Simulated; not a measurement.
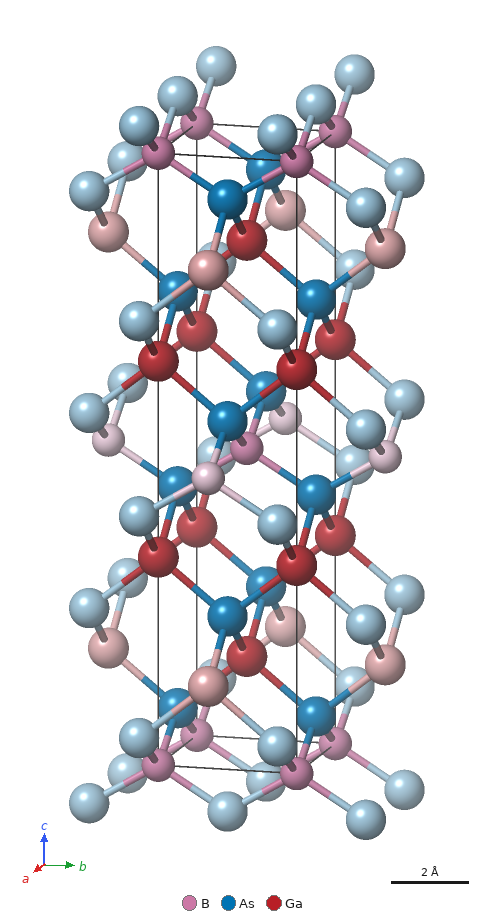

Drawn in the ball-and-stick manner and seen slightly off an axis. The wireframe shows the conventional unit cell. The bonded neighbours beyond the faces are included, in fainter colours.

Ga2BAs3, space group I-4m2 (No. 119), a = 3.772 Å, b = 3.772 Å, c = 16.460 Å, α = 90.00°, β = 90.00°, γ = 90.00°. The structure comes from a structure type filled with these elements by a generator (whether the compound takes this form wasn't checked). Earlier steps of the study, as a rule a relaxation of our own, may have changed the cell and positions, so they can lie some per cent off the listed ones. It was run through an electronic-structure code as a DFT input.

This one geometry was computed with an electronic-structure code (DFT, plane waves, PAW) at five levels of theory: PBE0, r2SCAN, HSE06, PBE with spin-orbit coupling and PBE. It was relaxed beforehand with r2SCAN.

Q: Which level gives the highest pressure at this volume, and what does that say about its equilibrium volume?

A: Highest: PBE with spin-orbit coupling (2.6 GPa) and PBE (2.6 GPa), which points to the largest equilibrium volume. Lowest, with the smallest volume: PBE0 (0.0 GPa), r2SCAN (0.0 GPa) and HSE06 (0.2 GPa). Levels within 0.5 GPa of each other can't be told apart.

Q: How does the band gap change with the level of theory?

A: PBE with spin-orbit coupling: a gap of 0.51 eV, direct; PBE: a gap of 0.61 eV, direct; r2SCAN: a gap of 0.88 eV, direct; HSE06: a gap of 1.28 eV, indirect; PBE0: a gap of 1.93 eV, indirect.

Q: Collect the results in a table.

A:
| level | cutoff (eV) | k-mesh of the run's cell | gap (eV) | pressure (GPa) |
| --- | --- | --- | --- | --- |
| PBE0 | 420 | 6×6×6 | 1.93 | 0.0 |
| r2SCAN | 500 | 10×10×10 | 0.88 | 0.0 |
| HSE06 | 420 | 6×6×6 | 1.28 | 0.2 |
| PBE with spin-orbit coupling | 420 | 10×10×10 | 0.51 | 2.6 |
| PBE | 420 | 10×10×10 | 0.61 | 2.6 |

Gaps are taken on the k-mesh, the band path or extra points of each run.

Run times: 5 timed runs behind this (inputs of 6 atoms) took 19 s to 6.9 min of wall time each (median 1.7 min), on 4 threads of Arm Neoverse V2. Among them: PBE band structure, 19 s; r2SCAN single point, 32 s; HSE06 single point, 6.9 min; PBE0 single point, 6.9 min. Launch command: `dft run input.yaml --threads 4 --pin off --max-ram 6451MiB --backend cpu --events-out ev --progress --plain --runs-dir out`. This isn't a like-for-like benchmark. The hosts were shared with other jobs. The program was a development build.
